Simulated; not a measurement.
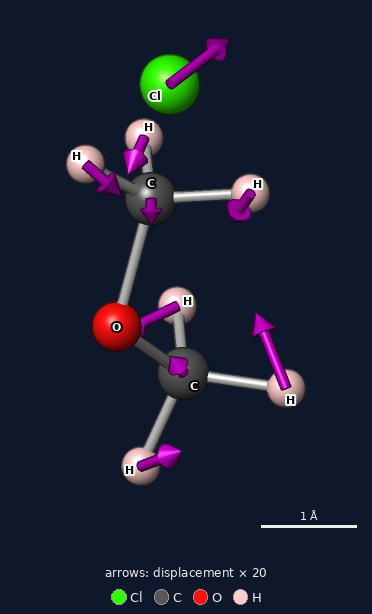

A relaxation of C₂H₆ClO (charge −1). The starting structure is drawn; purple arrows show the displacements, 20 times their true length. The two geometries are superimposed by the best rigid fit.

A ball-and-stick model, seen from a free direction.

Theory: RKS PBE0-D4/def2-TZVPD. Settings: force threshold 0.005 eV/Å; at most 200 steps.

Describe the change and its energy.

The largest move after the best rigid fit is that of the Cl atom, 0.050 Å. By element the largest moves are Cl 0.050 Å, H 0.044 Å, C 0.015 Å, O 0.002 Å. Among the contacts that change: C–H 1.116 → 1.098 Å, C–O 1.422 → 1.409 Å. Over 6 geometry steps the energy falls by 3.16 kJ/mol. Largest force component: 0.44 eV/Å at the start, 0.002 eV/Å at the end. The run took 25 s on 4 threads of Arm Neoverse V1 (shared host).

Limits of the set-up: the start holds two separate molecules, 2.6 Å apart at their closest, whose relative position is a soft coordinate.
